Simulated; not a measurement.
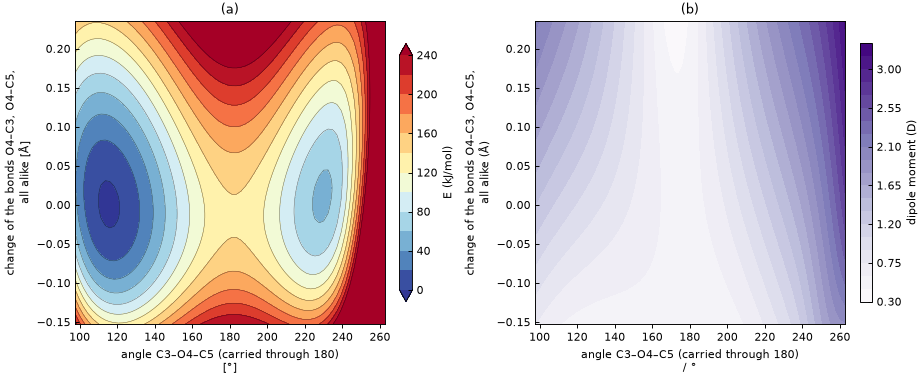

C₃H₉BO, SMILES BCCOC. 
- Coordinates scanned: (1) angle C3–O4–C5 (carried through 180); (2) change of the bonds O4–C3, O4–C5, all alike.
- Nothing is relaxed (all other coordinates rigid).
- The grid has 15 × 15 points.
- Points are written as (first, second).
- All energies are given in kJ/mol relative to the lowest grid point.
- These are results of RHF/def2-SVP, not measurements.

Panel (a) is the energy; panel (b) is the computed dipole moment, in D.

In the figure: filled contours, one colour for all values above the top of the scale. Between grid points the surface is interpolated.

**How does the dipole moment vary over the map, and what is it at the lowest grid point?**

Leaving out the highest fifth of the energies, it runs from 0.49 D at (168.2°, 0.153 Å) to 2.56 D at (250.8°, 0.208 Å). At the lowest grid point, (121.0°, −0.014 Å), it is 0.98 D.

Run time: a run of the calculation behind this (14 atoms in its input) took 16 min (wall time) on one thread of Intel Xeon Platinum 8259CL (Skylake/Cascade Lake). The host was shared with other jobs. The program was a development build.
